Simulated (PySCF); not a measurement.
# C₂H₁₀BSi−: a tour of settings, part 2 of 2

PySCF 2.14.0. Atoms count from 0. The steps go on from the part before.

## 6. TDDFT and polarisability: PBE0/aug-pcSseg-1

What the job is given:

```
{"job": {"kind": "uv", "xc": "PBE0", "basis": "aug-pcSseg-1", "nstates": 25, "ntriplets": 2, "tda": true, "grid": 1, "scf": {"guess": "atom"}}, "charge": -1, "multiplicity": 1}
C     -1.732688     0.243516    -0.139984
B     -0.870632    -0.394354     1.105812
C      0.677598     0.245612     1.117873
Si     1.749418    -0.120194    -0.365935
H     -1.793970     1.335194    -0.087002
H     -2.762687    -0.127193    -0.158983
H     -1.292160    -0.000075    -1.110834
H     -1.406333    -0.113339     2.172641
H     -0.807041    -1.611759     1.000149
H      1.198981    -0.119298     2.013178
H      0.614517     1.334761     1.241121
H      1.851844    -1.543014    -0.741398
H      1.389246     0.597166    -1.606323
H      3.183228     0.272504    -0.182456
```

Method: TDA PBE0/aug-pcSseg-1, vertical, gas phase, core orbitals frozen in the response.

Log:

```text
final grid: 46672 points
cycle   1  E = -395.7397295772  dE =  8.109e-01  |g| = 1.404e+00  |ddm| = 4.572e+00
cycle   2  E = -391.4093039810  dE =  4.330e+00  |g| = 2.988e+00  |ddm| = 1.059e+03
cycle   3  E = -396.2213747520  dE = -4.812e+00  |g| = 4.823e-01  |ddm| = 1.059e+03
cycle   4  E = -396.3015574391  dE = -8.018e-02  |g| = 1.898e-01  |ddm| = 1.350e+00
cycle   5  E = -396.3112709734  dE = -9.714e-03  |g| = 5.173e-02  |ddm| = 4.589e-01
cycle   6  E = -396.3120937080  dE = -8.227e-04  |g| = 7.288e-03  |ddm| = 1.249e-01
cycle   7  E = -396.3121073941  dE = -1.369e-05  |g| = 2.853e-03  |ddm| = 2.743e-02
cycle   8  E = -396.3121093754  dE = -1.981e-06  |g| = 1.010e-03  |ddm| = 7.124e-03
cycle   9  E = -396.3121096570  dE = -2.816e-07  |g| = 2.193e-04  |ddm| = 2.424e-03
cycle  10  E = -396.3121096716  dE = -1.464e-08  |g| = 3.625e-05  |ddm| = 7.733e-04
cycle  11  E = -396.3121096721  dE = -4.654e-10  |g| = 5.603e-06  |ddm| = 1.348e-04
converged SCF energy = -396.3121096721

Static polarisability (au): isotropic 90.087, principal 80.681 86.125 103.455

Singlet excitations
state   eV       nm        f      main configurations
  1   4.2488    291.8   0.02089   H->L 0.86, H->L+1 0.12
  2   4.4597    278.0   0.00112   H->L+1 0.84, H->L 0.13
  3   4.6097    269.0   0.00304   H-1->L 0.67, H->L+3 0.13, H->L+2 0.09
  4   4.6311    267.7   0.00101   H->L+2 0.84, H-1->L 0.12
  5   4.6533    266.4   0.01120   H->L+3 0.81, H-1->L 0.09
  6   4.7214    262.6   0.00790   H-2->L 0.81
  7   4.8627    255.0   0.00415   H-1->L+1 0.94
  8   4.9495    250.5   0.02577   H-2->L+1 0.68, H-1->L+2 0.18, H-2->L 0.09
  9   5.0035    247.8   0.04507   H->L+4 0.53, H-1->L+2 0.18, H-1->L+3 0.11
 10   5.0106    247.4   0.00490   H-1->L+2 0.56, H-2->L+1 0.21, H-1->L+3 0.11
 11   5.0160    247.2   0.02917   H-1->L+3 0.70, H->L+4 0.13, H->L+5 0.09
 12   5.0915    243.5   0.00671   H->L+5 0.76, H->L+4 0.15
 13   5.1111    242.6   0.00736   H-2->L+2 0.87
 14   5.1524    240.6   0.00325   H->L+6 0.90
 15   5.1724    239.7   0.00054   H-2->L+3 0.90
 16   5.2988    234.0   0.00106   H->L+7 0.91
 17   5.3892    230.1   0.00642   H->L+8 0.90
 18   5.4103    229.2   0.02434   H-1->L+4 0.78, H-1->L+5 0.16
 19   5.4552    227.3   0.01469   H-1->L+5 0.78, H-1->L+4 0.15
 20   5.5155    224.8   0.00596   H-2->L+4 0.67, H-1->L+6 0.14, H-2->L+5 0.13
 21   5.5256    224.4   0.01296   H-1->L+6 0.80, H-2->L+4 0.12
 22   5.5844    222.0   0.00941   H-2->L+5 0.79, H-2->L+4 0.16
 23   5.6283    220.3   0.00243   H-2->L+6 0.75, H->L+9 0.18
 24   5.6553    219.2   0.00569   H-1->L+7 0.88
 25   5.6741    218.5   0.00395   H->L+9 0.76, H-2->L+6 0.14

Triplet excitations (Tamm-Dancoff, eV): 4.2181 4.3934
```

Run time: 21 s. Hardware: 1 thread of Arm Neoverse V1, shared host; peak memory 0.85 GiB.

Frontier orbitals and where they lie:

| orbital | eV | atoms |
| --- | --- | --- |
| HOMO−3 | -4.73 | C2 35 %, Si3 22 %, H11 11 % |
| HOMO−2 | -2.68 | C0 28 %, C2 28 %, B1 25 % |
| HOMO−1 | -2.55 | B1 31 %, H8 19 %, C0 17 % |
| HOMO | -2.18 | B1 32 %, H7 25 %, H8 13 % |
| LUMO | 2.69 | Si3 34 %, H13 14 %, H11 13 % |
| LUMO+1 | 2.99 | B1 32 %, Si3 27 %, H4 12 % |
| LUMO+2 | 3.16 | Si3 35 %, B1 22 %, H5 15 % |

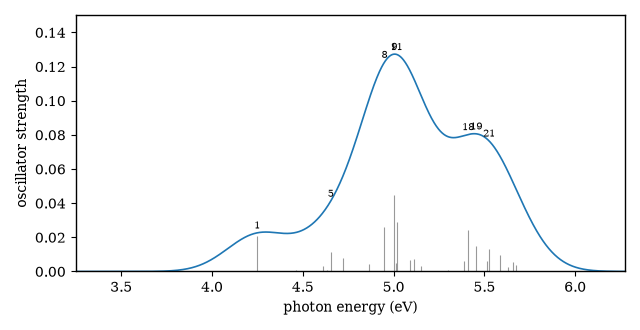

Absorption spectrum from the 25 singlet states computed; above the last one it falls off for lack of states. Lines are broadened to a width of 0.40 eV (Gaussian).

Further results of this job:

```csv
property,computed
polarisability (Å³),13.35
HOMO–LUMO gap (eV),4.87
−ε(HOMO) (eV),2.18
```

## 7. Side by side: NMR shifts

Shifts (ppm), means over like atoms, with basis size and wall time:

| run | C0 | C2 | H11 | H7 | H9 | H4 | Si3 | functions | time |
| --- | --- | --- | --- | --- | --- | --- | --- | --- | --- |
| PBE0/pcSseg-1 | 7.7 | 1.0 | 3.63 | 1.48 | -0.42 | -0.49 | -79.9 | 125 | 10 s |
| BP86/6-31++G** | 8.4 | 6.8 | 3.82 | 1.93 | 0.04 | -0.29 | -69.2 | 136 | 22 s |

## 8. Summary of results

The summary covers parts 1 to 2.

| quantity | value |
| --- | --- |
| largest coupling of the table (B3LYP/aug-cc-pVDZ) | ¹J(Si,H) Si3–H11, -138.8 Hz (mean over like pairs) |
| ¹³C shifts against TMS (PBE0/pcSseg-1) | 7.7, 1.0 ppm |
| ¹H shifts against TMS (PBE0/pcSseg-1, means over atoms taken as alike) | 3.63, 1.48, -0.42, -0.49 ppm |
| ¹¹B shifts against BF3·OEt2 (PBE0/pcSseg-1) | -29.8 ppm |
| ²⁹Si shifts against TMS (PBE0/pcSseg-1) | -79.9 ppm |
| lowest singlet (PBE0/aug-pcSseg-1) | 4.25 eV (292 nm), f = 0.021 |
| brightest single state of those computed | state 9, 5.00 eV, f = 0.045 |
| lowest triplet | 4.22 eV |
| range of the shift of Si3 | -79.9 to -69.2 ppm |
| property runs in this session | 5, of which 1 failed and 0 gave unsound results |

What this shows: Single values in the summary come from the first sound run of each kind (B3LYP/aug-cc-pVDZ; PBE0/pcSseg-1; PBE0/aug-pcSseg-1), which need not be the best level. In the run at B3LYP/aug-cc-pVDZ, the largest coupling of the table is Si3–H11 (mean over like pairs), -138.8 Hz, of which the Fermi-contact term gives -139.1 Hz. Couplings across rotatable bonds belong to this one conformer; where others are populated, the observed values are averages, and the simulated multiplets take (2 J gauche + J anti)/3 across rotating chain bonds. At PBE0/pcSseg-1: The largest span, 129 ppm, is at Si3, where the paramagnetic term is -450 ppm. The lowest singlet, at 4.25 eV, is HOMO→LUMO 0.86, HOMO→LUMO+1 0.12 and is weak; of the 25 states computed, the strongest absorption comes from states 9 to 11 together at 5.00 eV. The lowest triplet lies 0.03 eV below the lowest singlet. The lowest singlet lies above −ε(HOMO); no detachment energy was computed, so the anion's states may not be bound. Among the atoms with a shift in every run: In ppm, Si3 moves most: its shift spreads over 10.7 ppm, from -79.9 (PBE0/pcSseg-1) to -69.2 (BP86/6-31++G**). Couplings from bases without tight functions are rough.
